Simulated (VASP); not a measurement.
# TaN: convergence with the SCF threshold and plane-wave cutoff, part 2 of 3

How sensitive are energy, pressure and forces of TaN to the SCF threshold and plane-wave cutoff? The series runs use PBEsol. The start is a cell from a database of measured crystal structures.

VASP 6.6.1; PBEsol; plane waves and PAW (Ta_pv, N).

Still holding for the runs below: The k-mesh is coarse for a metal.

So far. Step 6 (SCF threshold: EDIFF = 1E-06): Against the run before the energy stays within 0.01 meV an atom; the pressure moves by -0.02 GPa, after 14 cycles in 20 s.

## 7. SCF threshold: EDIFF = 1E-08

INCAR reads:

```
SYSTEM = TaN
PREC = Accurate
ENCUT = 520
EDIFF = 1E-08
NELM = 100
ISMEAR = -1
SIGMA = 0.05
LREAL = .FALSE.
ALGO = Normal
GGA = PS
NBANDS = 30
LASPH = .TRUE.
LORBIT = 11
LWAVE = .FALSE.
LCHARG = .FALSE.
KPAR = 4
ISIF = 2
```

POSCAR reads:

```
TaN
1.0
    5.1960000000      0.0000000000      0.0000000000
   -2.5980000000      4.4998679981      0.0000000000
    0.0000000000      0.0000000000      2.9110000000
Ta N
3 3
Direct
    0.3333333333      0.6666666667      0.5000000000
    0.6666666667      0.3333333333      0.5000000000
    0.0000000000      0.0000000000      0.0000000000
    0.3928500000      0.0000000000      0.0000000000
    0.6071500000      0.6071500000      0.0000000000
    0.0000000000      0.3928500000      0.0000000000
```

KPOINTS reads:

```
Automatic mesh
0
Gamma
5 5 8
0 0 0
```

Potentials, in the order of the species: Ta_pv and N (PBE family, release 64).

Started as:

```sh
$ mpirun -np 4 vasp_std
```

The log of the run:

```text
[... set-up lines as in an earlier step ...]
 entering main loop
       N       E                     dE             d eps       ncg     rms          rms(c)
[... 12 cycles as in an earlier step ...]
DAV:  13    -0.714425520527E+02    0.41376E-06   -0.16130E-05  2108   0.235E-02    0.522E-03
DAV:  14    -0.714425519468E+02    0.10589E-06   -0.76101E-07  1926   0.576E-03    0.136E-03
DAV:  15    -0.714425518495E+02    0.97319E-07   -0.95570E-08  1772   0.213E-03    0.220E-04
DAV:  16    -0.714425518528E+02   -0.33210E-08   -0.44986E-09  1182   0.521E-04
   1 F= -.71442552E+02 E0= -.71438282E+02  d E =-.854050E-02
```

The job ended after 22 s (4 MPI ranks of AMD EPYC 7R43, shared host; peak memory 0.73 GiB).

Parts of OUTCAR (step 7):

```text
  Total       -0.9648218     -0.9648218     -1.8050779      0.0000000      0.0000000      0.0000000
  in kB      -22.7115385    -22.7115385    -42.4908502      0.0000000      0.0000000      0.0000000
  external PRESSURE =     -29.3046424 kB  Pullay stress =       0.0000000 kB

 POSITION                                       TOTAL-FORCE (eV/Angst)
 -----------------------------------------------------------------------------------
     -0.00000      2.99991      1.45550         0.000000      0.000000      0.000000
      2.59800      1.49996      1.45550         0.000000      0.000000      0.000000
      0.00000      0.00000      0.00000         0.000000     -0.000000      0.000000
      2.04125      0.00000      0.00000        -0.006505     -0.000000     -0.000000
      1.57738      2.73209      0.00000         0.003253      0.005634      0.000000
     -1.02062      1.76777      0.00000         0.003253     -0.005634      0.000000
 -----------------------------------------------------------------------------------
    total drift:                               -0.000002     -0.000003      0.000000

  FREE ENERGIE OF THE ION-ELECTRON SYSTEM (eV)
  ---------------------------------------------------
  free  energy   TOTEN  =       -71.4425518528 eV

  energy  without entropy=      -71.4340113541  energy(sigma->0) =      -71.43828160

[... 2 parts as in an earlier step ...]

[... 1 further part left out ...]
[key lines of the parts left out:]
E-fermi :   8.3567
```

Against the run before the energy stays within 0.01 meV an atom; the pressure moves by +0.01 GPa, after 16 cycles in 22 s.

## 8. The SCF threshold series as a table

This step: convergence of PBEsol results with the threshold; plane waves and PAW (VASP 6.6.1).

This step runs nothing: it gathers the runs above.

Differences are taken from the run with EDIFF = 1E-08. Results of the series, by row:

| setting | status | energy less the reference (meV/atom) | pressure (GPa) | largest force difference (meV/Å) | SCF cycles | wall time (s) |
| --- | --- | --- | --- | --- | --- | --- |
| EDIFF = 0.01 | converged | -0.03001 | -2.895 | 10.79 | 10 | 15.4 |
| EDIFF = 0.001 | converged | -0.004622 | -2.904 | 3.513 | 11 | 16.2 |
| EDIFF = 1E-04 | converged | 4.67e-5 | -2.943 | 0.142 | 12 | 17 |
| EDIFF = 1E-05 | converged | -1.33e-5 | -2.922 | 0.108 | 13 | 18.2 |
| EDIFF = 1E-06 | converged | -5.00e-6 | -2.937 | 0.033 | 14 | 19.8 |
| EDIFF = 1E-08 | converged | 0 | -2.93 | 0 | 16 | 22 |

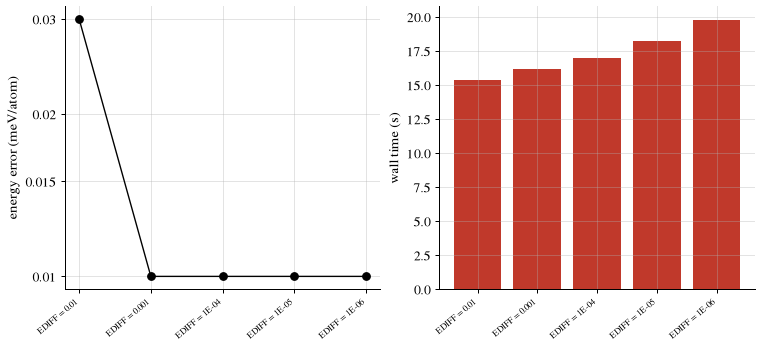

The energy error in size, against the reference run (errors under 0.01 are drawn at 0.01), and the wall time by setting.

## 9. Plane-wave cutoff: ENCUT = 240

This step: PBEsol; plane waves and PAW (Ta_pv, N) (VASP 6.6.1).

The basis grows with ENCUT, and energy and stress both move with it.

Changes to INCAR since step 7:

```diff
@@ -2,4 +2,4 @@
 PREC = Accurate
-ENCUT = 520
-EDIFF = 1E-08
+ENCUT = 240
+EDIFF = 1E-06
 NELM = 100
```

POSCAR is that of step 7.

KPOINTS is that of step 7.

Started as:

```sh
$ mpirun -np 4 vasp_std
```

The log of the run:

```text
[... set-up lines as in an earlier step ...]
 entering main loop
       N       E                     dE             d eps       ncg     rms          rms(c)
DAV:   1     0.278968240079E+03    0.27897E+03   -0.17052E+04  1636   0.960E+02
DAV:   2    -0.644545564407E+02   -0.34342E+03   -0.33102E+03  1832   0.332E+02
DAV:   3    -0.782209364121E+02   -0.13766E+02   -0.13558E+02  1826   0.680E+01
DAV:   4    -0.784616112560E+02   -0.24067E+00   -0.23958E+00  1882   0.798E+00
DAV:   5    -0.784687155234E+02   -0.71043E-02   -0.71015E-02  1880   0.980E-01    0.428E+01
DAV:   6    -0.719955193754E+02    0.64732E+01   -0.32353E+01  1832   0.309E+01    0.208E+01
DAV:   7    -0.717146648990E+02    0.28085E+00   -0.14643E+00  1828   0.642E+00    0.909E+00
DAV:   8    -0.716369027893E+02    0.77762E-01   -0.16883E-01  1846   0.257E+00    0.640E-01
DAV:   9    -0.716334614484E+02    0.34413E-02   -0.13580E-02  1986   0.742E-01    0.267E-01
DAV:  10    -0.716328546693E+02    0.60678E-03   -0.24217E-03  1850   0.311E-01    0.887E-02
DAV:  11    -0.716327947898E+02    0.59880E-04   -0.46068E-04  2120   0.149E-01    0.265E-02
DAV:  12    -0.716327935573E+02    0.12325E-05   -0.25521E-05  1974   0.324E-02    0.941E-03
DAV:  13    -0.716327931577E+02    0.39960E-06   -0.92684E-07  1216   0.606E-03
   1 F= -.71632793E+02 E0= -.71628688E+02  d E =-.821016E-02
```

It took 7 s on 4 MPI ranks; peak memory 0.4 GiB; 25 s of CPU time.

OUTCAR, selected parts (step 9):

```text
   ENCUT  =  240.0 eV  17.64 Ry    4.20 a.u.   6.56  6.56  3.68*2*pi/ulx,y,z

   NELECT =      48.0000    total number of electrons

 E-fermi :   8.4295

 k-point     1 :       0.0000    0.0000    0.0000
  band No.  band energies     occupation
    ...
     21       3.9836      2.00000
     22       5.0162      2.00000
     23       6.3226      2.00000
     24       7.3540      2.00000
     25       7.3540      2.00000
     26       8.7971      0.00128
     27       8.7971      0.00128
     28      10.1071      0.00000
     29      10.1142      0.00000
     30      10.1350      0.00000

  Total      -19.0963262    -19.0963262    -19.9334296      0.0000000      0.0000000      0.0000000
  in kB     -449.5202759   -449.5202759   -469.2253725      0.0000000      0.0000000      0.0000000
  external PRESSURE =    -456.0886414 kB  Pullay stress =       0.0000000 kB

 POSITION                                       TOTAL-FORCE (eV/Angst)
 -----------------------------------------------------------------------------------
     -0.00000      2.99991      1.45550        -0.000000     -0.000000      0.000000
      2.59800      1.49996      1.45550        -0.000000     -0.000000      0.000000
      0.00000      0.00000      0.00000        -0.000000     -0.000000      0.000000
      2.04125      0.00000      0.00000         0.030054     -0.000000      0.000000
      1.57738      2.73209      0.00000        -0.015027     -0.026028      0.000000
     -1.02062      1.76777      0.00000        -0.015027      0.026028      0.000000
 -----------------------------------------------------------------------------------
    total drift:                                0.000000      0.000001     -0.000001

  FREE ENERGIE OF THE ION-ELECTRON SYSTEM (eV)
  ---------------------------------------------------
  free  energy   TOTEN  =       -71.6327931577 eV

  energy  without entropy=      -71.6245829957  energy(sigma->0) =      -71.62868808

[... 5 parts as in an earlier step ...]

[... 11 further parts left out ...]
```

Numbers from this step:

```
electronic steps        : 13
free energy (TOTEN)     : -71.6328 eV
energy at zero smearing : -71.6287 eV
Fermi energy            : 8.430 eV
pressure                : -45.61 GPa
```

The series starts at -11.9381 eV an atom and -45.61 GPa, after 13 cycles in 7 s.

## 10. Plane-wave cutoff: ENCUT = 300

Changes to INCAR since step 9:

```diff
@@ -2,3 +2,3 @@
 PREC = Accurate
-ENCUT = 240
+ENCUT = 300
 EDIFF = 1E-06
```

POSCAR is that of step 9.

KPOINTS is that of step 9.

Started as:

```sh
$ mpirun -np 4 vasp_std
```

The log of the run:

```text
[... set-up lines as in an earlier step ...]
 entering main loop
       N       E                     dE             d eps       ncg     rms          rms(c)
DAV:   1     0.319002332095E+03    0.31900E+03   -0.19534E+04  1612   0.112E+03
DAV:   2    -0.630831256363E+02   -0.38209E+03   -0.37035E+03  1814   0.367E+02
DAV:   3    -0.794761868693E+02   -0.16393E+02   -0.16164E+02  1868   0.765E+01
DAV:   4    -0.797294220710E+02   -0.25324E+00   -0.25157E+00  1880   0.887E+00
[...]
DAV:  11    -0.713832264187E+02    0.17151E-03   -0.16993E-03  1922   0.241E-01    0.376E-02
DAV:  12    -0.713832127243E+02    0.13694E-04   -0.12257E-04  1852   0.625E-02    0.130E-02
DAV:  13    -0.713832125579E+02    0.16640E-06   -0.43815E-06  1618   0.128E-02
   1 F= -.71383213E+02 E0= -.71379006E+02  d E =-.841301E-02
```

Run time: 8.6 s. Hardware: 4 MPI ranks; peak memory 0.45 GiB; 32 s of CPU time.

OUTCAR, selected parts (step 10):

```text
  Total       -9.1863072     -9.1863072     -9.9529009      0.0000000      0.0000000      0.0000000
  in kB     -216.2421877   -216.2421878   -234.2875127      0.0000000      0.0000000      0.0000000
  external PRESSURE =    -222.2572961 kB  Pullay stress =       0.0000000 kB

 POSITION                                       TOTAL-FORCE (eV/Angst)
 -----------------------------------------------------------------------------------
     -0.00000      2.99991      1.45550        -0.000000     -0.000000      0.000000
      2.59800      1.49996      1.45550        -0.000000     -0.000000      0.000000
      0.00000      0.00000      0.00000        -0.000000     -0.000000      0.000000
      2.04125      0.00000      0.00000         0.013083     -0.000000     -0.000000
      1.57738      2.73209      0.00000        -0.006542     -0.011331      0.000000
     -1.02062      1.76777      0.00000        -0.006542      0.011331      0.000000
 -----------------------------------------------------------------------------------
    total drift:                               -0.000002     -0.000004     -0.000002

  FREE ENERGIE OF THE ION-ELECTRON SYSTEM (eV)
  ---------------------------------------------------
  free  energy   TOTEN  =       -71.3832125579 eV

  energy  without entropy=      -71.3747995453  energy(sigma->0) =      -71.37900605

[... 1 part as in an earlier step ...]

[... 2 further parts left out ...]
[key lines of the parts left out:]
E-fermi :   8.3848
```

Against the run before the energy moves by +41.61 meV an atom and the pressure by +23.38 GPa, after 13 cycles in 8.6 s.

## 11. Plane-wave cutoff: ENCUT = 360

Changes to INCAR since step 10:

```diff
@@ -2,3 +2,3 @@
 PREC = Accurate
-ENCUT = 300
+ENCUT = 360
 EDIFF = 1E-06
```

POSCAR is that of step 10.

KPOINTS is that of step 10.

Started as:

```sh
$ mpirun -np 4 vasp_std
```

The log of the run:

```text
[... set-up lines as in an earlier step ...]
 entering main loop
       N       E                     dE             d eps       ncg     rms          rms(c)
DAV:   1     0.368348453976E+03    0.36835E+03   -0.21517E+04  1540   0.128E+03
DAV:   2    -0.599965548288E+02   -0.42835E+03   -0.41406E+03  1782   0.408E+02
DAV:   3    -0.799998768824E+02   -0.20003E+02   -0.19793E+02  1844   0.879E+01
DAV:   4    -0.803431951814E+02   -0.34332E+00   -0.34162E+00  1896   0.111E+01
[...]
DAV:  12    -0.713908532350E+02    0.28855E-04   -0.19330E-04  1852   0.800E-02    0.151E-02
DAV:  13    -0.713908529187E+02    0.31625E-06   -0.11887E-05  1736   0.198E-02    0.448E-03
DAV:  14    -0.713908529134E+02    0.53342E-08   -0.66022E-07  1188   0.656E-03
   1 F= -.71390853E+02 E0= -.71386606E+02  d E =-.849427E-02
```

Wall time 11 s (4 MPI ranks); peak memory 0.51 GiB.

Parts of OUTCAR (step 11):

```text
  Total       -4.1628086     -4.1628086     -4.9608410      0.0000000      0.0000000      0.0000000
  in kB      -97.9909344    -97.9909344   -116.7763143      0.0000000      0.0000000      0.0000000
  external PRESSURE =    -104.2527277 kB  Pullay stress =       0.0000000 kB

 POSITION                                       TOTAL-FORCE (eV/Angst)
 -----------------------------------------------------------------------------------
     -0.00000      2.99991      1.45550        -0.000000     -0.000000     -0.000000
      2.59800      1.49996      1.45550        -0.000000     -0.000000     -0.000000
      0.00000      0.00000      0.00000        -0.000000     -0.000000     -0.000000
      2.04125      0.00000      0.00000        -0.026482     -0.000000      0.000000
      1.57738      2.73209      0.00000         0.013241      0.022934      0.000000
     -1.02062      1.76777      0.00000         0.013241     -0.022934     -0.000000
 -----------------------------------------------------------------------------------
    total drift:                                0.000001      0.000001     -0.000000

  FREE ENERGIE OF THE ION-ELECTRON SYSTEM (eV)
  ---------------------------------------------------
  free  energy   TOTEN  =       -71.3908529134 eV

  energy  without entropy=      -71.3823586415  energy(sigma->0) =      -71.38660578

[... 1 part as in an earlier step ...]

[... 2 further parts left out ...]
[key lines of the parts left out:]
E-fermi :   8.3663
```

Against the run before the energy moves by -1.27 meV an atom and the pressure by +11.80 GPa, after 14 cycles in 11 s.

## 12. Plane-wave cutoff: ENCUT = 400

Changes to INCAR since step 11:

```diff
@@ -2,3 +2,3 @@
 PREC = Accurate
-ENCUT = 360
+ENCUT = 400
 EDIFF = 1E-06
```

POSCAR is that of step 11.

KPOINTS is that of step 11.

Started as:

```sh
$ mpirun -np 4 vasp_std
```

The log of the run:

```text
[... set-up lines as in an earlier step ...]
 entering main loop
       N       E                     dE             d eps       ncg     rms          rms(c)
DAV:   1     0.385077800239E+03    0.38508E+03   -0.22833E+04  1548   0.138E+03
DAV:   2    -0.579784357639E+02   -0.44306E+03   -0.42731E+03  1772   0.423E+02
DAV:   3    -0.800671177315E+02   -0.22089E+02   -0.21770E+02  1812   0.930E+01
DAV:   4    -0.805447668215E+02   -0.47765E+00   -0.47407E+00  1864   0.129E+01
[...]
DAV:  12    -0.714460461377E+02    0.31894E-04   -0.21813E-04  1852   0.868E-02    0.157E-02
DAV:  13    -0.714460456800E+02    0.45777E-06   -0.14632E-05  1738   0.219E-02    0.485E-03
DAV:  14    -0.714460456345E+02    0.45491E-07   -0.85597E-07  1188   0.741E-03
   1 F= -.71446046E+02 E0= -.71441788E+02  d E =-.851552E-02
```

It took 14 s on 4 MPI ranks; peak memory 0.6 GiB; 55 s of CPU time.

OUTCAR, selected parts (step 12):

```text
  Total       -2.3231000     -2.3231000     -3.1628280      0.0000000     -0.0000000      0.0000000
  in kB      -54.6848919    -54.6848919    -74.4517721      0.0000000     -0.0000000      0.0000000
  external PRESSURE =     -61.2738520 kB  Pullay stress =       0.0000000 kB

 POSITION                                       TOTAL-FORCE (eV/Angst)
 -----------------------------------------------------------------------------------
     -0.00000      2.99991      1.45550        -0.000000      0.000000     -0.000000
      2.59800      1.49996      1.45550        -0.000000      0.000000     -0.000000
      0.00000      0.00000      0.00000        -0.000000      0.000000     -0.000000
      2.04125      0.00000      0.00000        -0.004409      0.000000      0.000000
      1.57738      2.73209      0.00000         0.002204      0.003818      0.000000
     -1.02062      1.76777      0.00000         0.002204     -0.003818     -0.000000
 -----------------------------------------------------------------------------------
    total drift:                               -0.000001     -0.000002      0.000000

  FREE ENERGIE OF THE ION-ELECTRON SYSTEM (eV)
  ---------------------------------------------------
  free  energy   TOTEN  =       -71.4460456345 eV

  energy  without entropy=      -71.4375301139  energy(sigma->0) =      -71.44178787

[... 1 part as in an earlier step ...]

[... 2 further parts left out ...]
[key lines of the parts left out:]
E-fermi :   8.3610
```

Against the run before the energy moves by -9.20 meV an atom and the pressure by +4.30 GPa, after 14 cycles in 14 s.

## 13. Plane-wave cutoff: ENCUT = 460

Changes to INCAR since step 12:

```diff
@@ -2,3 +2,3 @@
 PREC = Accurate
-ENCUT = 400
+ENCUT = 460
 EDIFF = 1E-06
```

POSCAR is that of step 12.

KPOINTS is that of step 12.

Started as:

```sh
$ mpirun -np 4 vasp_std
```

The log of the run:

```text
[... set-up lines as in an earlier step ...]
 entering main loop
       N       E                     dE             d eps       ncg     rms          rms(c)
DAV:   1     0.423287726918E+03    0.42329E+03   -0.24703E+04  1516   0.154E+03
DAV:   2    -0.547673592135E+02   -0.47806E+03   -0.46102E+03  1794   0.456E+02
DAV:   3    -0.801032846394E+02   -0.25336E+02   -0.25010E+02  1836   0.101E+02
DAV:   4    -0.806167482193E+02   -0.51346E+00   -0.51041E+00  1868   0.140E+01
[...]
DAV:  12    -0.714477701326E+02    0.36380E-04   -0.24347E-04  1860   0.917E-02    0.154E-02
DAV:  13    -0.714477697401E+02    0.39245E-06   -0.15080E-05  1736   0.226E-02    0.512E-03
DAV:  14    -0.714477696924E+02    0.47750E-07   -0.75762E-07  1188   0.710E-03
   1 F= -.71447770E+02 E0= -.71443501E+02  d E =-.853820E-02
```

Wall time 15 s (4 MPI ranks); peak memory 0.62 GiB; 56 s of CPU time.

From OUTCAR (step 13):

```text
  Total       -1.1943411     -1.1943411     -2.0380211      0.0000000      0.0000000      0.0000000
  in kB      -28.1143362    -28.1143362    -47.9742447      0.0000000      0.0000000      0.0000000
  external PRESSURE =     -34.7343057 kB  Pullay stress =       0.0000000 kB

 POSITION                                       TOTAL-FORCE (eV/Angst)
 -----------------------------------------------------------------------------------
     -0.00000      2.99991      1.45550         0.000000      0.000000     -0.000000
      2.59800      1.49996      1.45550         0.000000      0.000000     -0.000000
      0.00000      0.00000      0.00000         0.000000      0.000000     -0.000000
      2.04125      0.00000      0.00000        -0.005601      0.000000      0.000000
      1.57738      2.73209      0.00000         0.002800      0.004850      0.000000
     -1.02062      1.76777      0.00000         0.002800     -0.004850     -0.000000
 -----------------------------------------------------------------------------------
    total drift:                               -0.000001     -0.000002      0.000000

  FREE ENERGIE OF THE ION-ELECTRON SYSTEM (eV)
  ---------------------------------------------------
  free  energy   TOTEN  =       -71.4477696924 eV

  energy  without entropy=      -71.4392314952  energy(sigma->0) =      -71.44350059

[... 1 part as in an earlier step ...]

[... 2 further parts left out ...]
[key lines of the parts left out:]
E-fermi :   8.3575
```

Against the run before the energy moves by -0.29 meV an atom and the pressure by +2.65 GPa, after 14 cycles in 15 s.

## 14. Plane-wave cutoff: ENCUT = 520

Changes to INCAR since step 13:

```diff
@@ -2,3 +2,3 @@
 PREC = Accurate
-ENCUT = 460
+ENCUT = 520
 EDIFF = 1E-06
```

POSCAR is that of step 13.

KPOINTS is that of step 13.

Started as:

```sh
$ mpirun -np 4 vasp_std
```

The log of the run:

```text
[... set-up lines as in an earlier step ...]
 entering main loop
       N       E                     dE             d eps       ncg     rms          rms(c)
[... 14 cycles as in an earlier step ...]
   1 F= -.71442552E+02 E0= -.71438282E+02  d E =-.854065E-02
```

It took 20 s on 4 MPI ranks; peak memory 0.72 GiB.

From OUTCAR (step 14):

```text
[... 6 parts as in an earlier step ...]

[... 1 further part left out ...]
[key lines of the parts left out:]
E-fermi :   8.3568
```

Against the run before the energy moves by +0.87 meV an atom and the pressure by +0.54 GPa, after 14 cycles in 20 s.

(Part 2 of 3 ends here.)

[Lines on the potential files, build, host, timing and source positions are cut from VASP's logs without a mark.]

[Logs are printed without paths, hosts, clocks, repeated set-up lines and the standing remarks that a program may print on its own settings, such as how far it seeks lower states.]

[Hosts, paths, dates, database ids (printed as entryN), source tags and the programs' standing remarks are cut or masked in the printed files.]

[A measured line is paired with the nearest computed mode of its activity, which favours agreement.]

[In band tables of VASP the shares of atoms and orbitals are scaled to a sum of 1 inside the atoms' spheres.]
